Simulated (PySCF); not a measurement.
# Saddle-point search, with input and output: C$_{6}$H$_{10}$OSi

System: C$_{6}$H$_{10}$OSi.
Method: B3LYP-D3(BJ)/def2-SVP saddle search from the GFN2-xTB point and Hessian, gas phase (PySCF 2.14.0).

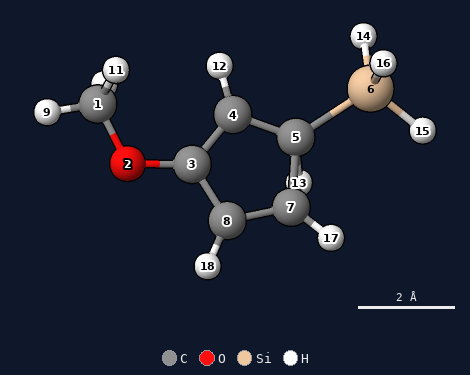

The structure as given in the input (ball-and-stick view, seen on its broad side; atoms are numbered from 1 in the order of the input). Bond lengths as drawn: C–C 1.39 to 1.50 Å, C–H 1.07 to 1.29 Å, C–O 1.37 to 1.40 Å, C–Si 1.87 Å and H–Si 1.46 to 1.47 Å.

Input:
```
{"job": {"xc": "B3LYP", "basis": "def2-SVP", "kind": "refine"}, "charge": 0, "multiplicity": 1}
C      2.940764     0.900206     0.135504
O      2.401428    -0.222979    -0.512097
C      1.050810    -0.390934    -0.405275
C      0.132517     0.369000     0.305926
C     -1.154544    -0.186681     0.155549
Si    -2.787045     0.628856     0.565537
C     -0.959695    -1.388233    -0.719766
C      0.394035    -1.447266    -1.043809
H      4.009057     0.888238    -0.076039
H      2.784710     0.851401     1.219295
H      2.504349     1.829805    -0.246010
H      0.339884     1.239242     0.899885
H     -1.145650    -1.419001     0.551206
H     -2.705985     1.239579     1.894635
H     -3.816534    -0.416048     0.563196
H     -3.107168     1.649398    -0.433247
H     -1.751425    -1.939746    -1.194588
H      0.870493    -2.184836    -1.659902
```

The first line tells a small driver script what to run in PySCF; the rest is the geometry in Å.

Machine: 1 CPU thread, shared host.

Launched with:
```bash
OMP_NUM_THREADS=1 python <driver script> task.json out
```

The program's output:
```
step      E/eV     max force
  0    -16299.86868   1.1273
  1    -16299.95829   0.2947
  2    -16299.96332   0.0400
  3    -16299.96345   0.0566
  4    -16299.96374   0.0202
  5    -16299.96353   0.0342
  6    -16299.96375   0.0157
  7    -16299.96376   0.0132
```

Trajectory as extended XYZ (Å, eV, eV/Å), 8 frames, from step=0 to step=7:
```
18
Properties=species:S:1:pos:R:3:forces:R:3 step=0 energy=-16299.86868
C     2.9408    0.9002    0.1355   -0.0180  -0.2250  -0.1260
O     2.4014   -0.2230   -0.5121   -0.6510  -0.2020   0.0340
C     1.0508   -0.3909   -0.4053    0.9940  -0.0280  -0.5310
C     0.1325    0.3690    0.3059   -0.0950   0.4020   0.3820
C    -1.1545   -0.1867    0.1555   -0.4840   0.0280  -0.2730
Si   -2.7870    0.6289    0.5655    0.5870  -0.4170  -0.1020
C    -0.9597   -1.3882   -0.7198   -0.0090   0.5330  -0.2610
C     0.3940   -1.4473   -1.0438    0.2040  -0.1780  -0.0300
H     4.0091    0.8882   -0.0760    0.3370   0.0860  -0.0070
H     2.7847    0.8514    1.2193   -0.0270   0.0370   0.3180
H     2.5043    1.8298   -0.2460   -0.1020   0.3080  -0.0790
H     0.3399    1.2392    0.8999    0.1570   0.3850   0.3850
H    -1.1457   -1.4190    0.5512   -0.0760  -0.3440   0.5640
H    -2.7060    1.2396    1.8946   -0.0200   0.2660   0.4270
H    -3.8165   -0.4160    0.5632   -0.4030  -0.2920  -0.0030
H    -3.1072    1.6494   -0.4332   -0.1810   0.3870  -0.3330
H    -1.7514   -1.9397   -1.1946   -0.4840  -0.2870  -0.0750
H     0.8705   -2.1848   -1.6599    0.2700  -0.4590  -0.2890
18
Properties=species:S:1:pos:R:3:forces:R:3 step=1 energy=-16299.95829
C     2.9525    0.8955    0.1394   -0.0020  -0.0330  -0.0210
O     2.4016   -0.2234   -0.5136   -0.1310  -0.0380   0.0030
C     1.0605   -0.3839   -0.4248    0.2760  -0.0080  -0.1030
C     0.1431    0.3751    0.3171   -0.0210   0.2080   0.1280
C    -1.1501   -0.1768    0.1467   -0.1520  -0.0900  -0.0100
Si   -2.7892    0.6162    0.5601    0.0930  -0.0270  -0.0170
C    -0.9615   -1.3651   -0.7416   -0.0940   0.0690   0.0310
C     0.4002   -1.4439   -1.0665    0.0800  -0.0760  -0.0930
H     4.0282    0.8886   -0.0691    0.0890   0.0090  -0.0080
H     2.7979    0.8472    1.2306   -0.0100   0.0020   0.0770
H     2.5189    1.8381   -0.2352   -0.0280   0.0650  -0.0200
H     0.3698    1.2223    0.9560    0.0290   0.0710   0.0840
H    -1.1477   -1.4465    0.5555   -0.0230  -0.0010   0.0180
H    -2.7048    1.3136    1.8694    0.0070   0.0470   0.0820
H    -3.8334   -0.4410    0.6270   -0.0650  -0.0740   0.0090
H    -3.1849    1.6050   -0.4779   -0.0240   0.0600  -0.0710
H    -1.7788   -1.9191   -1.1967   -0.0970  -0.0620  -0.0190
H     0.8777   -2.2021   -1.6765    0.0720  -0.1210  -0.0700
18
Properties=species:S:1:pos:R:3:forces:R:3 step=2 energy=-16299.96332
C     2.9541    0.8961    0.1426   -0.0020   0.0010  -0.0020
O     2.3991   -0.2163   -0.5213    0.0080  -0.0010   0.0050
C     1.0611   -0.3793   -0.4346    0.0170   0.0080  -0.0080
C     0.1417    0.3808    0.3156   -0.0090   0.0060   0.0200
C    -1.1523   -0.1786    0.1455    0.0010   0.0270  -0.0150
Si   -2.7891    0.6178    0.5603   -0.0040  -0.0220   0.0040
C    -0.9641   -1.3654   -0.7449   -0.0120   0.0110  -0.0270
C     0.4013   -1.4437   -1.0773    0.0030  -0.0090   0.0040
H     4.0330    0.8875   -0.0624    0.0000  -0.0030  -0.0010
H     2.7955    0.8403    1.2352    0.0000  -0.0020  -0.0010
H     2.5242    1.8454   -0.2259    0.0000  -0.0040   0.0020
H     0.3721    1.2197    0.9694   -0.0060  -0.0060  -0.0120
H    -1.1477   -1.4507    0.5492   -0.0010  -0.0240   0.0320
H    -2.6958    1.3332    1.8654    0.0010   0.0010  -0.0100
H    -3.8335   -0.4465    0.6486    0.0040   0.0140   0.0030
H    -3.1951    1.5950   -0.4927    0.0000  -0.0060   0.0050
H    -1.7868   -1.9231   -1.1933    0.0010   0.0020   0.0030
H     0.8824   -2.2122   -1.6792    0.0000   0.0060  -0.0020
18
Properties=species:S:1:pos:R:3:forces:R:3 step=3 energy=-16299.96345
C     2.9580    0.8911    0.1513   -0.0060  -0.0150  -0.0050
O     2.4000   -0.2133   -0.5233   -0.0330   0.0030  -0.0010
C     1.0607   -0.3731   -0.4398   -0.0080  -0.0190   0.0010
C     0.1392    0.3851    0.3111    0.0010  -0.0390  -0.0410
C    -1.1539   -0.1768    0.1402   -0.0090  -0.0190   0.0020
Si   -2.7925    0.6125    0.5624   -0.0100   0.0370   0.0020
C    -0.9646   -1.3614   -0.7525    0.0450   0.0120   0.0120
C     0.4015   -1.4379   -1.0844   -0.0110   0.0280   0.0160
H     4.0370    0.8787   -0.0524    0.0020   0.0070   0.0030
H     2.7968    0.8253    1.2429    0.0010   0.0030   0.0030
H     2.5325    1.8450   -0.2097    0.0010   0.0060   0.0010
H     0.3657    1.2264    0.9605    0.0120   0.0310   0.0330
H    -1.1461   -1.4497    0.5456    0.0020   0.0070  -0.0040
H    -2.6751    1.3644    1.8471   -0.0120  -0.0200  -0.0370
H    -3.8325   -0.4528    0.6977    0.0310   0.0230  -0.0010
H    -3.2239    1.5603   -0.5101    0.0050  -0.0250   0.0340
H    -1.7867   -1.9204   -1.1988   -0.0130  -0.0120  -0.0110
H     0.8842   -2.2034   -1.6879    0.0030  -0.0090  -0.0070
18
Properties=species:S:1:pos:R:3:forces:R:3 step=4 energy=-16299.96374
C     2.9563    0.8899    0.1534    0.0010   0.0010   0.0000
O     2.3987   -0.2119   -0.5254    0.0020   0.0000   0.0040
C     1.0606   -0.3739   -0.4402   -0.0110   0.0080  -0.0080
C     0.1397    0.3831    0.3122    0.0090   0.0030   0.0150
C    -1.1535   -0.1780    0.1411    0.0060   0.0140  -0.0050
Si   -2.7901    0.6156    0.5614   -0.0170  -0.0100   0.0020
C    -0.9644   -1.3608   -0.7540    0.0020   0.0050  -0.0020
C     0.4011   -1.4359   -1.0877   -0.0020  -0.0010   0.0110
H     4.0353    0.8806   -0.0513    0.0000   0.0000   0.0000
H     2.7969    0.8195    1.2451   -0.0010   0.0000  -0.0010
H     2.5296    1.8453   -0.2025    0.0000  -0.0010   0.0010
H     0.3679    1.2214    0.9681   -0.0040  -0.0140  -0.0140
H    -1.1455   -1.4521    0.5427   -0.0010  -0.0030   0.0030
H    -2.6725    1.3833    1.8344    0.0040  -0.0050  -0.0090
H    -3.8219   -0.4535    0.7173    0.0050   0.0160  -0.0020
H    -3.2345    1.5466   -0.5185    0.0080  -0.0120   0.0100
H    -1.7867   -1.9188   -1.2025   -0.0010  -0.0010  -0.0010
H     0.8831   -2.2005   -1.6936    0.0000   0.0000  -0.0010
18
Properties=species:S:1:pos:R:3:forces:R:3 step=5 energy=-16299.96353
C     2.9527    0.8897    0.1594    0.0000  -0.0010   0.0020
O     2.3981   -0.2084   -0.5280   -0.0010   0.0010  -0.0050
C     1.0599   -0.3726   -0.4448    0.0070  -0.0030   0.0240
C     0.1395    0.3801    0.3122   -0.0140  -0.0070  -0.0260
C    -1.1535   -0.1806    0.1388   -0.0060  -0.0260   0.0110
Si   -2.7883    0.6139    0.5633    0.0100   0.0300   0.0130
C    -0.9641   -1.3606   -0.7594   -0.0020  -0.0060   0.0090
C     0.4014   -1.4345   -1.0931    0.0020   0.0020  -0.0150
H     4.0319    0.8847   -0.0441    0.0000  -0.0020   0.0000
H     2.7919    0.8104    1.2504    0.0020   0.0020  -0.0040
H     2.5241    1.8469   -0.1894    0.0000  -0.0020  -0.0010
H     0.3664    1.2177    0.9675    0.0050   0.0130   0.0140
H    -1.1450   -1.4558    0.5382    0.0020   0.0050  -0.0080
H    -2.6479    1.4090    1.8181   -0.0110  -0.0150  -0.0200
H    -3.8234   -0.4454    0.7540    0.0120   0.0000  -0.0010
H    -3.2408    1.5210   -0.5321   -0.0090   0.0050   0.0060
H    -1.7861   -1.9186   -1.2089    0.0030   0.0020   0.0000
H     0.8832   -2.1968   -1.7021    0.0000   0.0020   0.0020
18
Properties=species:S:1:pos:R:3:forces:R:3 step=6 energy=-16299.96375
C     2.9550    0.8916    0.1512    0.0000   0.0010   0.0010
O     2.3986   -0.2115   -0.5266    0.0040   0.0030   0.0000
C     1.0605   -0.3742   -0.4413   -0.0030   0.0010   0.0130
C     0.1402    0.3833    0.3113   -0.0040  -0.0020  -0.0100
C    -1.1530   -0.1777    0.1410   -0.0010  -0.0110   0.0080
Si   -2.7900    0.6145    0.5618    0.0040   0.0140   0.0060
C    -0.9641   -1.3625   -0.7513   -0.0030  -0.0050   0.0060
C     0.4013   -1.4388   -1.0847    0.0000   0.0000  -0.0080
H     4.0342    0.8829   -0.0526   -0.0010  -0.0010   0.0000
H     2.7946    0.8225    1.2429    0.0000   0.0000  -0.0050
H     2.5280    1.8464   -0.2062    0.0000  -0.0040   0.0010
H     0.3682    1.2236    0.9636    0.0020   0.0020   0.0020
H    -1.1452   -1.4516    0.5462    0.0010   0.0040  -0.0070
H    -2.6761    1.3673    1.8444   -0.0020  -0.0070  -0.0110
H    -3.8288   -0.4494    0.6973    0.0050   0.0010   0.0010
H    -3.2194    1.5601   -0.5101   -0.0050   0.0000   0.0020
H    -1.7867   -1.9221   -1.1977    0.0040   0.0030  -0.0010
H     0.8828   -2.2046   -1.6894   -0.0010   0.0020   0.0010
18
Properties=species:S:1:pos:R:3:forces:R:3 step=7 energy=-16299.96376
C     2.9557    0.8912    0.1526    0.0030  -0.0030   0.0010
O     2.3995   -0.2149   -0.5199   -0.0100  -0.0070  -0.0050
C     1.0609   -0.3758   -0.4370    0.0050   0.0000  -0.0070
C     0.1401    0.3800    0.3164    0.0010  -0.0010   0.0030
C    -1.1535   -0.1793    0.1420    0.0000   0.0060  -0.0080
Si   -2.7898    0.6154    0.5616   -0.0020  -0.0070  -0.0030
C    -0.9645   -1.3599   -0.7558    0.0090   0.0080  -0.0030
C     0.4014   -1.4360   -1.0874   -0.0010   0.0020   0.0070
H     4.0344    0.8829   -0.0533    0.0010   0.0010   0.0010
H     2.7975    0.8261    1.2445    0.0000   0.0000   0.0070
H     2.5263    1.8434   -0.2076   -0.0020   0.0090  -0.0020
H     0.3684    1.2169    0.9732   -0.0020  -0.0030  -0.0020
H    -1.1478   -1.4538    0.5404   -0.0010  -0.0040   0.0080
H    -2.6683    1.3846    1.8324    0.0010   0.0040   0.0030
H    -3.8239   -0.4498    0.7200   -0.0010   0.0010   0.0000
H    -3.2332    1.5438   -0.5198    0.0040   0.0000   0.0020
H    -1.7865   -1.9155   -1.2076   -0.0060  -0.0040   0.0000
H     0.8833   -2.1993   -1.6947    0.0010  -0.0020  -0.0020
```

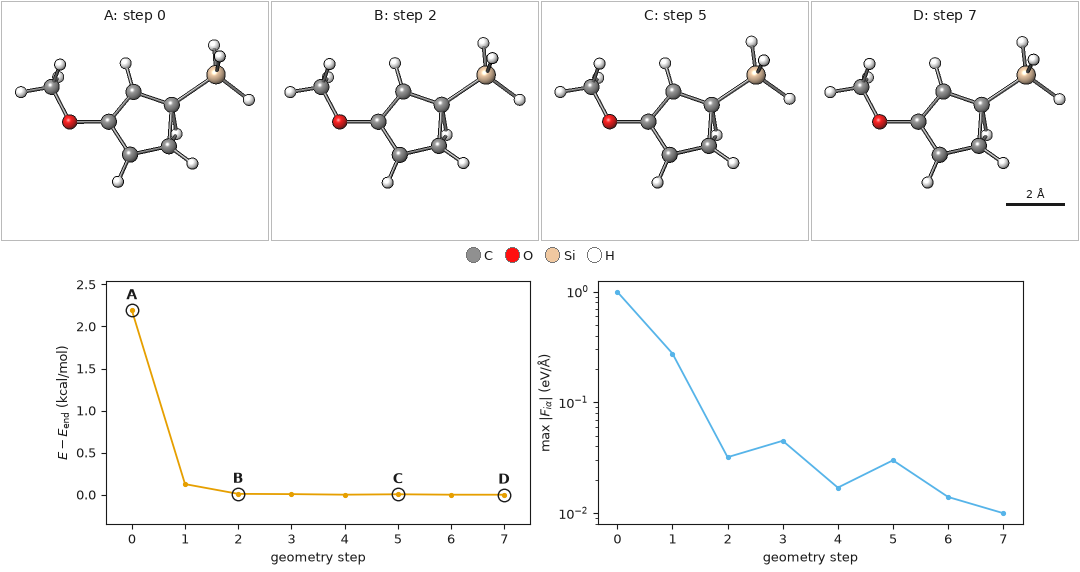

Frames of the saddle-point search (ball-and-stick view, seen at a tilt) above the curves, on which the letters mark them (steps are counted from 0).

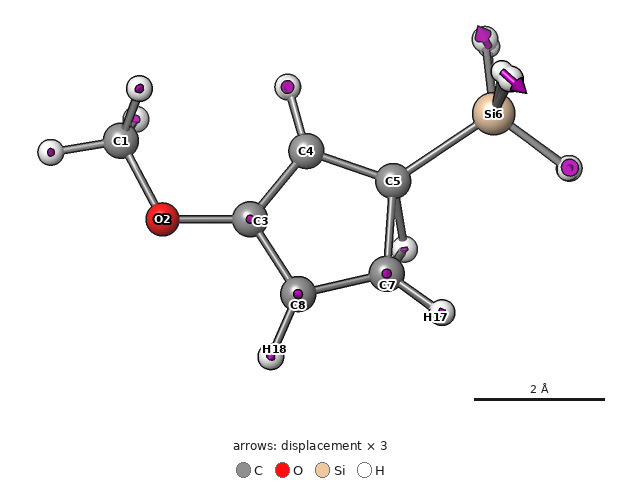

Start (faint) and end (solid) with the displacements as pink arrows, magnified 3 times (ball-and-stick view, seen at a tilt). The two geometries are laid on each other by the best rigid fit. The largest move after the best rigid fit is that of H16, 0.19 Å. By element the largest moves are H 0.19 Å, C 0.05 Å, Si 0.01 Å, O 0.01 Å. Among the contacts that change: C5–H13 1.294 → 1.335 Å, C7–H13 1.285 → 1.312 Å, Si6–H15 1.467 → 1.493 Å, Si6–H14 1.465 → 1.490 Å. Among the angles that change: H13–C7–H17 108.5° → 105.5°, C5–H13–C7 71.1° → 68.8°. After 7 geometry steps the energy has fallen by 2.19 kcal/mol. The largest force component goes from 0.99 to 0.01 eV/Å. (Atoms are counted from 1 in the order of the input.)

Key numbers:

| quantity | value |
| --- | --- |
| outcome | converged |
| total energy | −599.012625 hartree |
| wall time | 2.6 min |
| peak memory | 0.79 GiB |

Hardware: one thread of Arm Neoverse V1. The machine was shared with other jobs.
